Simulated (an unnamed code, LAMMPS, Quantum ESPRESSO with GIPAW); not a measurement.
# Melt-quench, DFT and GIPAW on a model silicate glass, part 3 of 3

LAMMPS, the unnamed code and Quantum ESPRESSO with GIPAW; PBE.

So far. Step 3 (Field gradients): The largest coupling is 8.5 MHz, on K11 (K[5]).

## (5) Magnetic response

Level of this step: DFT, PBE, plane-wave PAW (pslibrary 1.0.0 recipes), scalar-relativistic, GIPAW shieldings (Quantum ESPRESSO with GIPAW).

A weak, long-wave magnetic field induces currents, and the field that they make at each nucleus is its shielding.

nmr.in reads:

```
&inputgipaw
  job = 'nmr'
  prefix = 'x'
  tmp_dir = './tmp/'
  restart_mode = 'from_scratch'
  verbosity = 'low'
  q_gipaw = 0.01
  spline_ps = .true.
  conv_threshold = 1.0d-12
  use_nmr_macroscopic_shape = .false.
  pawproj(1) = .true.
  pawproj(2) = .true.
  pawproj(3) = .true.
/
```

Command:

```bash
$ mpirun -np 4 gipaw.x -in nmr.in > nmr.out
```

The program printed:

```text
[banner, memory and clock lines left out]
[a note of our patched build left out]

     Parallelizing q-star over 1 images

     IMPORTANT: XC functional enforced from input :
     Exchange-correlation= PBE
                           (   1   4   3   4   0   0   0)
     Any further DFT definition will be discarded
     Please, verify this is what you really want

     Check: negative core charge=   -0.000003
[...]
projs nearly linearly dependent: l=0  n1,n2= 1, 2  s=  0.99585241
[...]
alpha_pv=     58.3062 eV

     spline_ps is .false., expect some extrapolation errors

     q-space interpolation up to    60.00 Rydberg

     GIPAW job: nmr
     NMR macroscopic correction: no
[...]
Computing the magnetic susceptibility     isolve=0    ethr=  0.1000E-11
     Starting from scratch
     k-point #    1 of     4      pool #  1
[...]
End of magnetic susceptibility calculation

     f-sum rule (1st term):
          -160.0208          0.0037          0.0077
             0.0038       -160.0341         -0.0078
             0.0076         -0.0077       -160.0562

     f-sum rule (2nd term):
            -2.7446          0.0032         -0.0031
             0.0033         -2.7279          0.0089
            -0.0031          0.0091         -2.7313

     f-sum rule (should be  -162.7735):
          -162.7654          0.0069          0.0046
             0.0071       -162.7620          0.0011
             0.0045          0.0014       -162.7875

[... susceptibilities left out ...]
     Contributions to the NMR chemical shifts: -------------------------------

     Macroscopic shape contribution in ppm:                    0.00
             0.0000          0.0000          0.0000
             0.0000          0.0000          0.0000
             0.0000          0.0000          0.0000

     Core contribution in ppm:

     Atom  1  Si  pos: (  0.314955  0.473706  0.778546)  core sigma:         837.79
     Atom  2  Si  pos: (  0.134719  0.848930  0.603518)  core sigma:         837.79
     Atom  3  Si  pos: (  0.563267  1.031920  0.148926)  core sigma:         837.79
     Atom  4  Si  pos: (  0.178565  0.187296  0.451693)  core sigma:         837.79
     Atom  5  K   pos: (  0.959890  0.803925  1.180155)  core sigma:        1193.41
     Atom  6  K   pos: (  0.863395  0.284771  0.990559)  core sigma:        1193.41
     Atom  7  K   pos: (  1.073665  0.068052  1.518320)  core sigma:        1193.41
     Atom  8  K   pos: (  0.548970  0.873127  0.925634)  core sigma:        1193.41
     Atom  9  K   pos: (  0.407100  0.614964  0.263935)  core sigma:        1193.41
     Atom 10  K   pos: (  0.634953  0.159380  0.563789)  core sigma:        1193.41
     Atom 11  K   pos: (  0.273011  0.290808 -0.105611)  core sigma:        1193.41
     Atom 12  K   pos: (  0.812932  0.665485  0.551163)  core sigma:        1193.41
     Atom 13  O   pos: (  0.915164  0.969244  0.843062)  core sigma:         271.07
     Atom 14  O   pos: (  0.334613  0.139513  0.283855)  core sigma:         271.07
     Atom 15  O   pos: (  0.746187  0.152887  1.318648)  core sigma:         271.07
     Atom 16  O   pos: (  1.107705  0.880733  0.524658)  core sigma:         271.07
     Atom 17  O   pos: (  0.677211  0.877945  0.277876)  core sigma:         271.07
[...]
Atom 24  O   pos: (  0.164675  0.403828  0.935951)  core sigma:         271.07

     Bare contribution in ppm:

     Atom  1  Si  pos: (  0.314955  0.473706  0.778546)  bare sigma:         -27.04
[...]
Atom  2  Si  pos: (  0.134719  0.848930  0.603518)  bare sigma:         -27.22
[...]
Atom  3  Si  pos: (  0.563267  1.031920  0.148926)  bare sigma:         -27.19
[...]
Atom  4  Si  pos: (  0.178565  0.187296  0.451693)  bare sigma:         -26.42
[...]
Atom  5  K   pos: (  0.959890  0.803925  1.180155)  bare sigma:         116.76
[...]
Total NMR chemical shifts in ppm: ---------------------------------------
     (adopting the Simpson convention for anisotropy and asymmetry)-----------

     Atom  1  Si  pos: (  0.314955  0.473706  0.778546)  Total sigma:         403.04
[...]
Si      1    anisotropy:    113.17    eta:    0.5373
[...]
Atom  2  Si  pos: (  0.134719  0.848930  0.603518)  Total sigma:         399.96
[...]
Si      2    anisotropy:    108.43    eta:    0.5314
[...]
Atom  3  Si  pos: (  0.563267  1.031920  0.148926)  Total sigma:         388.20
[...]
Si      3    anisotropy:    -93.47    eta:    0.2884
[...]
Atom  4  Si  pos: (  0.178565  0.187296  0.451693)  Total sigma:         413.57
[...]
Si      4    anisotropy:    103.57    eta:    0.1186
[...]
Atom  5  K   pos: (  0.959890  0.803925  1.180155)  Total sigma:        1164.85
[...]
K       5    anisotropy:     77.81    eta:    0.7292
[...]
Atom  6  K   pos: (  0.863395  0.284771  0.990559)  Total sigma:        1155.45
[...]
K       6    anisotropy:     34.20    eta:    0.6744
[...]
Atom  7  K   pos: (  1.073665  0.068052  1.518320)  Total sigma:        1148.53
[...]
K       7    anisotropy:     58.45    eta:    0.8723
[...]
Atom  8  K   pos: (  0.548970  0.873127  0.925634)  Total sigma:        1177.24
[...]
K       8    anisotropy:    -78.23    eta:    0.6235
[...]
Atom  9  K   pos: (  0.407100  0.614964  0.263935)  Total sigma:        1179.42
[...]
K       9    anisotropy:    -53.15    eta:    0.6275
[...]
Atom 10  K   pos: (  0.634953  0.159380  0.563789)  Total sigma:        1171.70
[...]
K      10    anisotropy:    -30.20    eta:    0.7024
[...]
Atom 11  K   pos: (  0.273011  0.290808 -0.105611)  Total sigma:        1155.12
[...]
K      11    anisotropy:    114.42    eta:    0.1749
[...]
Atom 12  K   pos: (  0.812932  0.665485  0.551163)  Total sigma:        1158.24
[...]
K      12    anisotropy:     54.72    eta:    0.7214
[...]
Atom 13  O   pos: (  0.915164  0.969244  0.843062)  Total sigma:         138.43
[...]
O      13    anisotropy:    -15.38    eta:    0.4879
[...]
Atom 14  O   pos: (  0.334613  0.139513  0.283855)  Total sigma:         174.77
[...]
O      14    anisotropy:     74.51    eta:    0.0676
[...]
Atom 15  O   pos: (  0.746187  0.152887  1.318648)  Total sigma:         132.27
[...]
O      15    anisotropy:    -39.08    eta:    0.8944
[...]
Atom 16  O   pos: (  1.107705  0.880733  0.524658)  Total sigma:         124.28
[...]
O      16    anisotropy:     36.54    eta:    0.4133
[...]
Atom 17  O   pos: (  0.677211  0.877945  0.277876)  Total sigma:         140.10
[...]
O      17    anisotropy:     34.97    eta:    0.6689
[...]
Atom 18  O   pos: (  0.961388  0.334662  0.502969)  Total sigma:         152.53
[...]
O      18    anisotropy:     44.00    eta:    0.7698
[...]
Atom 19  O   pos: (  0.536143  0.456212  0.839892)  Total sigma:         161.28
[...]
O      19    anisotropy:    -17.40    eta:    0.6666
[...]
Atom 20  O   pos: (  0.551880  0.944108  1.289758)  Total sigma:         131.95
[...]
O      20    anisotropy:     51.32    eta:    0.4336
[...]
Atom 21  O   pos: (  0.273120  0.704523  0.733802)  Total sigma:         166.60
[...]
O      21    anisotropy:     44.31    eta:    0.6593
[...]
Atom 22  O   pos: (  0.285274  0.364543  0.567259)  Total sigma:         177.95
[...]
O      22    anisotropy:     61.19    eta:    0.2759
[...]
Atom 23  O   pos: (  0.264846  1.051450  0.625060)  Total sigma:         173.07
[...]
O      23    anisotropy:     60.62    eta:    0.4986
[...]
Atom 24  O   pos: (  0.164675  0.403828  0.935951)  Total sigma:         133.94
[...]
O      24    anisotropy:    -45.39    eta:    0.8964
[...]
```

This build of gipaw.x prints that it isn't audited and that its numbers are no references by themselves.

The f-sum rule, a check on cutoff and mesh, is missed by at most 0.014 electrons on its diagonal, or 5.8e-4 an atom.

## (6) Sites, surroundings and shifts

To read the numbers as a spectroscopist would, each atom is sorted by its first and second neighbours.

Shifts follow from reference lines fitted to measured solids with this functional and these files. 29Si: δ = (307.6 − σ) / 1.246, zero at TMS, fitted to 11 measured sites in Al2Si2O5(OH)4, Al2SiO5, BaSiO3, Li2Si2O5, LiAlSi2O6, Mg3Si4O10(OH)2, Na2Si2O5, SiO2 and SrLi2SiO4 and others, with a scatter of 1.4 ppm (standard error over the points kept). Those crystals were relaxed in atoms and cell by the unnamed code on the PAW set used for this model (soft_1). The σ that goes into the line is σ_iso plus the shape term of a spherical sample, 7.6 ppm here. The silicon line rests on four-coordinate oxides alone.

The shieldings hold no macroscopic shape term. Neighbours count within bond cut-offs, each next neighbour once, also across a shared edge; Qn counts bridges to any network cation, and angles are those at anions between two network cations; modifiers count anions within a fixed reach (Li 2.6, Na and Ca 3.0, Sr 3.2, Ba 3.4, K 3.45 Å to O), and bonds to H stay out of an anion's mean; (×n) marks like atoms. Qn is a tetrahedron with n bridging anions; a number in brackets is a coordination number. C_Q is for 17O and 39K.

| atom | surroundings | further | mean bond (Å) | bridge angle (°) | σ_iso (ppm) | span (ppm) | δ_iso (ppm) | C_Q (MHz) | η_Q |
| --- | --- | --- | --- | --- | --- | --- | --- | --- | --- |
| Si1 | Q2 | next 2 Si | 1.656 | 144 | 403.0 | 133.4 | -82.7 | - | - |
| Si2 | Q2 | next 2 Si | 1.656 | 134 | 400.0 | 127.6 | -80.2 | - | - |
| Si3 | Q1 | next 1 Si | 1.663 | 155 | 388.2 | 102.5 | -70.8 | - | - |
| Si4 | Q3 | next 3 Si | 1.651 | 142 | 413.6 | 107.7 | -91.1 | - | - |
| K5 | K[6] | - | 2.924 | - | 1164.8 | 96.7 | - | 7.34 | 0.55 |
| K6 | K[5] | - | 2.751 | - | 1155.4 | 41.9 | - | -3.00 | 0.69 |
| K7 | K[6] | - | 2.851 | - | 1148.5 | 75.4 | - | -5.43 | 0.45 |
| K8 | K[5] | - | 2.842 | - | 1177.2 | 94.5 | - | -5.18 | 0.75 |
| K9 | K[5] | - | 2.880 | - | 1179.4 | 64.3 | - | 5.68 | 0.54 |
| K10 | K[6] | - | 2.881 | - | 1171.7 | 37.3 | - | -3.21 | 0.92 |
| K11 | K[5] | - | 2.807 | - | 1155.1 | 121.1 | - | -8.54 | 0.46 |
| K12 | K[5] | - | 2.811 | - | 1158.2 | 67.9 | - | -4.58 | 0.60 |
| O13 | non-bridging Si-O | near 5 K | 1.630 | - | 138.4 | 17.9 | - | -2.97 | 0.23 |
| O14 | bridging Si-O-Si | near 4 K | 1.694 | 155 | 174.8 | 76.2 | - | -5.73 | 0.16 |
| O15 | non-bridging Si-O | near 4 K | 1.637 | - | 132.3 | 50.7 | - | -2.70 | 0.36 |
| O16 | non-bridging Si-O | near 3 K | 1.598 | - | 124.3 | 41.6 | - | -2.93 | 0.29 |
| O17 | non-bridging Si-O | near 5 K | 1.632 | - | 140.1 | 42.8 | - | -2.60 | 0.42 |
| O18 | non-bridging Si-O | near 3 K | 1.598 | - | 152.5 | 55.3 | - | -2.91 | 0.11 |
| O19 | non-bridging Si-O | near 5 K | 1.627 | - | 161.3 | 21.3 | - | -2.65 | 0.17 |
| O20 | non-bridging Si-O | near 5 K | 1.651 | - | 131.9 | 58.7 | - | -2.95 | 0.44 |
| O21 | bridging Si-O-Si | near 2 K | 1.688 | 142 | 166.6 | 54.0 | - | -5.25 | 0.25 |
| O22 | bridging Si-O-Si | near 2 K | 1.684 | 146 | 177.9 | 66.8 | - | -5.71 | 0.19 |
| O23 | bridging Si-O-Si | near 2 K | 1.692 | 125 | 173.1 | 70.7 | - | -4.75 | 0.51 |
| O24 | non-bridging Si-O | near 3 K | 1.616 | - | 133.9 | 59.0 | - | -2.93 | 0.14 |

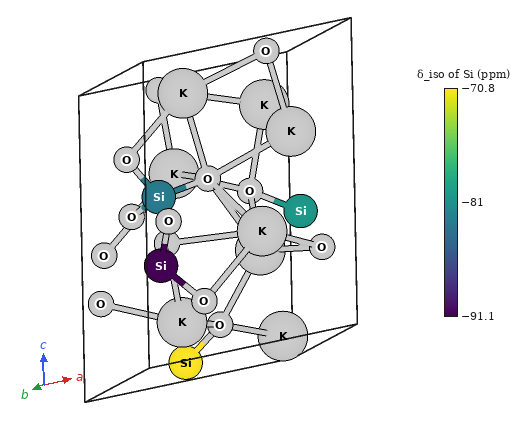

The Si atoms coloured by δ_iso. Some periodic images of atoms are drawn too.

Gathered by surroundings (P_Q = |C_Q| (1 + η²/3)^½):

| nucleus | surroundings | atoms | scale | mean (ppm) | range (ppm) | mean P_Q (MHz) |
| --- | --- | --- | --- | --- | --- | --- |
| 29Si | Q1 | 1 | δ_iso | -70.8 | - | - |
| 29Si | Q2 | 2 | δ_iso | -81.4 | -82.7 to -80.2 | - |
| 29Si | Q3 | 1 | δ_iso | -91.1 | - | - |
| 17O | non-bridging Si-O | 8 | σ_iso | 139.3 | 124.3 to 161.3 | 2.87 |
| 17O | bridging Si-O-Si | 4 | σ_iso | 173.1 | 166.6 to 177.9 | 5.44 |
| 39K | K[6] | 3 | σ_iso | 1161.7 | 1148.5 to 1171.7 | 5.65 |
| 39K | K[5] | 5 | σ_iso | 1165.1 | 1155.1 to 1179.4 | 5.70 |

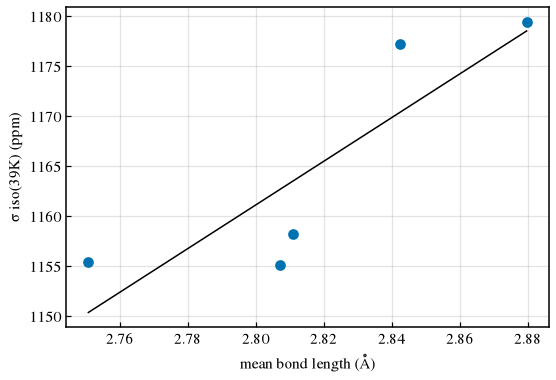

σ_iso of the K[5] sites against their mean bond length, with a straight-line fit.

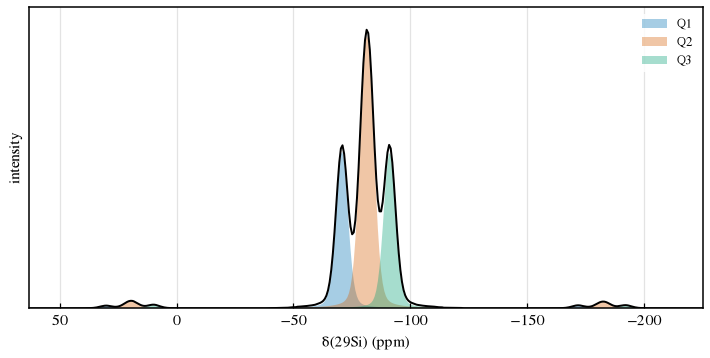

Simulated spectrum: 29Si MAS at 10 kHz, 11.7 T (99.0 MHz), lines broadened by 6 ppm; rigid lattice, with dipolar and J couplings left out. Well-separated maxima, weaker and overlapping ones left out (ppm: height): -71.0: 0.59, -81.3: 1.00, -90.9: 0.59. Spinning sidebands lie 101 ppm apart.

## (7) Results

```
non-bridging anions per network cation : 2.00
29Si in Q1                             : 1 atom, mean δ_iso -70.8 ppm
29Si in Q2                             : 2 atoms, mean δ_iso -81.4 ppm
29Si in Q3                             : 1 atom, mean δ_iso -91.1 ppm
17O, non-bridging Si-O                 : 8 atoms, mean σ_iso 139.3 ppm, mean P_Q 2.87 MHz
17O, bridging Si-O-Si                  : 4 atoms, mean σ_iso 173.1 ppm, mean P_Q 5.44 MHz
39K, K with 6 neighbours               : 3 atoms, mean σ_iso 1161.7 ppm, mean P_Q 5.65 MHz
39K, K with 5 neighbours               : 5 atoms, mean σ_iso 1165.1 ppm, mean P_Q 5.70 MHz
```

The 24 atoms fall into 7 classes of surroundings; 29Si covers δ_iso -91.1 to -70.8 ppm over Q1, Q2 and Q3. The mean 29Si shift falls with the number of bridging anions, by 10 to 11 ppm per bridge from Q1 to Q3, the order on which Qn assignments rest, though with so few atoms angles weigh in as well. Non-bridging oxygens have smaller couplings than bridging ones (mean P_Q 2.9 against 5.4 MHz), as their bonds to the modifiers are more ionic. The 39K classes overlap, and bond length explains only part of their spread (correlation with the shift (read from the shieldings) -0.49 over 8 atoms). Over the 5 sites of class K[5], σ_iso rises with the mean bond length, by 2.2 ppm for each 0.01 Å (correlation +0.86; few points, so a rough guide). The cell grew by 15.2 % in volume. The shares of structural units belong to this one small cell, cooled at 20 K/ps, and are not those of a real glass; strain and the lack of motion tend to raise C_Q of tetrahedral and modifier sites. In tests on four oxide crystals this set-up gave field gradients 4 to 9 % above those of a second PAW code at oxygen, and 6 % below at Al in corundum. The k mesh (2×2×2, shifted) is coarse and was not converged for this cell.

[Banner, clock, file and message-heading lines were taken out of the pw.x and gipaw.x logs.]

[Logs are printed without paths, hosts, clocks, repeated set-up lines and the standing remarks that a program may print on its own settings, such as how far it seeks lower states.]

[Hosts, paths, dates, database ids (printed as entryN), source tags and the programs' standing remarks are cut or masked in the printed files.]

[Where a shifted k mesh is named, it is that of the shielding runs; field gradients and relaxations by the unnamed code can have run on the unshifted mesh.]

[This study's Quantum ESPRESSO runs used a patched development version (8.0dev).]
